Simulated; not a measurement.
# Amorphous Ta₂O₅: pair distribution functions

Amorphous Ta₂O₅ at 7.49 g/cm³. 112 atoms were held at 3400 K for 0.75 ps with the machine-learned potential MACE-MP-0b2 and cooled to 300 K within 5 ps, a quench that leaves the atoms little time to order. After that the atoms were relaxed with RPBE in the fixed cell. The density is an input, not a result. At this density RPBE finds a pressure of 5.4 GPa: the cell would rather grow. g(r) compares the number of pairs at each distance with that of a uniform spread of atoms, here smoothed by 0.09 Å.

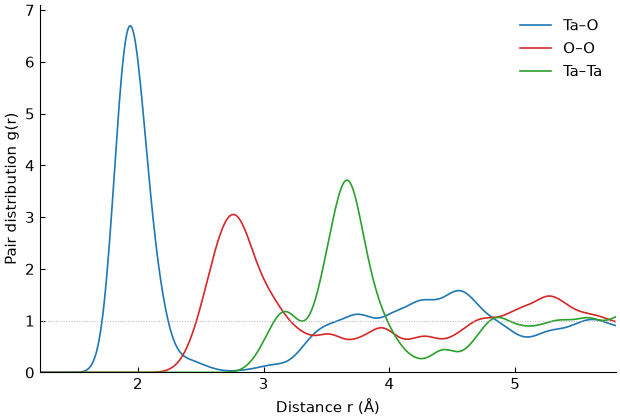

The Ta–O bonds average 2.00 Å, with a spread of 0.14 Å. Any cutoff between 2.62 and 2.83 Å counts the same neighbours: 5.72 for each Ta atom on average. Beyond 5.8 Å, half the width of the box, the cell's own copies would show.

Values given without a source come from calculations.

Cost of the run (relaxation of atoms, RPBE, Ta2O5, 112 atoms, k-mesh 1×1×1, cutoff 420 eV): 3.9 min of wall time on 4 threads of Arm Neoverse V2, shared host.
